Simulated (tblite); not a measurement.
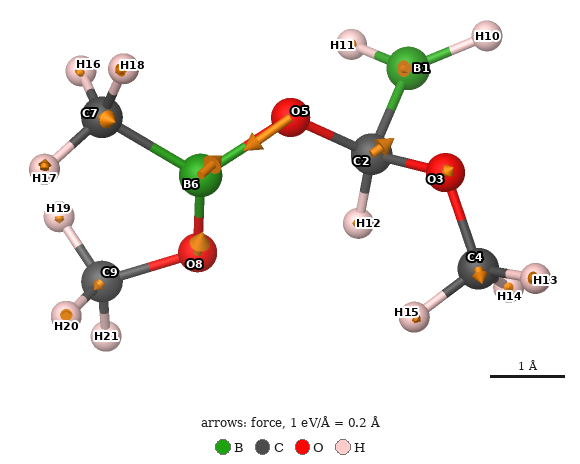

Starting geometry of C$_{4}$H$_{12}$B$_{2}$O$_{3}$ with the computed forces as orange arrows. Style: ball-and-stick. Shown from a free direction.

The calculation used GFN2-xTB geometry optimisation, gas phase in tblite. 

**Is this structure relaxed? If not, where do the atoms go?**

It isn't relaxed: the largest force vector, on O5, is 3.93 eV/Å. The final displacements have little in common with the starting forces (cosine between the two patterns 0.09). After 118 geometry steps the energy has fallen by 97.4 kJ/mol. The largest move after the best rigid fit is that of H14, 1.40 Å. Largest moves by element: H 1.40 Å, C 0.65 Å, O 0.42 Å, B 0.35 Å. Some distances before and after: O5–B6 1.458 → 1.347 Å, B6–O8 1.433 → 1.369 Å, C2–O5 1.381 → 1.422 Å, O3–C4 1.376 → 1.411 Å. Bond angles that change, for instance: B1–C2–H12 111.7° → 100.7°, B6–O8–C9 113.6° → 123.3°, C2–O5–B6 114.7° → 124.0°. Among other motions, groups turn about C2–O3 by about 55°, B1–C2 by about 25°.

Time and hardware: the GFN2-xTB geometry optimisation behind this (21 atoms in its input) took 1.3 s of wall time on one thread of Arm Neoverse N1, with a peak memory of 0.18 GiB. The host was shared with other jobs, which can slow a run.
